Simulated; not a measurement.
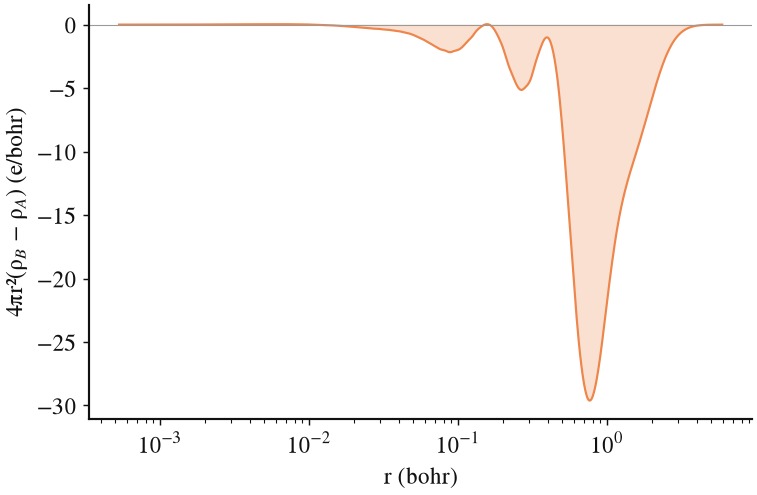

Two charge states of americium were computed: Am²⁺ in [Rn] 5f7 (high spin); Am³⁰⁺ in [Kr] 4d10 4f14 5s2 5p3 (high spin). The calculation used the in-house radial solver at this level: non-relativistic Kohn-Sham, PBE, spin-polarised, spherical densities, point nucleus.

The plot shows the radial density of run B less that of run A; on the logarithmic r axis, areas aren't charges.

Assign A and B and describe the change of the density.

A is Am²⁺ in [Rn] 5f7 (high spin); B is Am³⁰⁺ in [Kr] 4d10 4f14 5s2 5p3 (high spin). B holds hardly more charge than A anywhere and 28 electrons fewer where it is negative (most at r = 0.76 bohr), a net change of −28. The energy of B less that of A is 10.51 keV.

Timing: of two timed runs behind this, the shorter needed 0.17 s of wall time and the longer 0.24 s, on one thread (processor not recorded).
